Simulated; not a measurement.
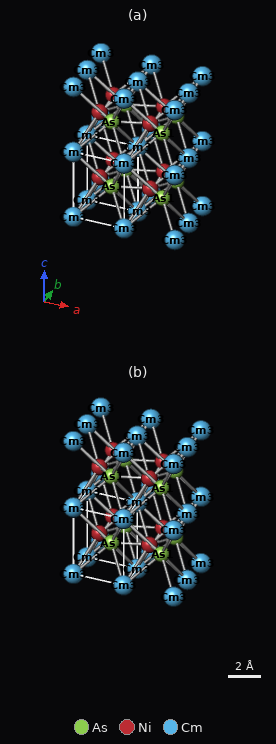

The structure of solid CmNiAs (built on the SmNiAs-type type) (coarse preliminary run) before (top) and after (bottom) a relaxation, at one scale.

A ball-and-stick model of the cell of the calculation, repeated 2 × 2 × 2 with one cell outlined, seen slightly off an axis.

These are results of an electronic-structure code, DFT PBEsol, scalar-relativistic, plane waves, PAW, not measurements. Set-up: plane-wave cutoff 420 eV; k-point mesh 6 × 6 × 4; occupations gaussian; smearing width 0.05 eV; collinear spin; cell relaxed at fixed volume; force threshold 0.04 eV/Å; at most 40 steps.

**What changed between the two?**

The atoms keep their places relative to the cell (all moves are under 0.005 Å). The drawn cell changes at constant volume: a = b 4.345 → 4.297 Å (−1.1 %), c 4.297 → 4.392 Å (+2.2 %). Near-neighbour distances that change, for instance: As–Ni 2.508 → 2.481 Å, Cm–Ni 3.303 → 3.313 Å, As–Cm 3.303 → 3.313 Å. The space group stays P-6m2 (No. 187). The energy falls by 15.0 meV per cell of the calculation in 1 accepted move (2 points after the start). All forces vanish by symmetry, so only the cell relaxes. Pressure: −16.54 GPa at the start and −16.21 GPa at the end. The SCF was repeated once at an unchanged geometry on a basis and grid sized afresh for the cell, which shifted the energy by less than 0.05 meV per cell of the calculation at most. The run may lie on a higher electronic state than the lowest, so the end point isn't shown to be the ground-state structure.

Run time: a run of the PBEsol fixed-volume relaxation behind this (3 atoms in its input) needed 9.1 s of wall time on 4 threads of Arm Neoverse V1, with a peak memory of 0.45 GiB. The command was `dft run input.yaml --threads 4 --pin off --max-ram 4096MiB --backend cpu --events-out ev --progress --plain --runs-dir out`. The host was shared, and the program was a development build.
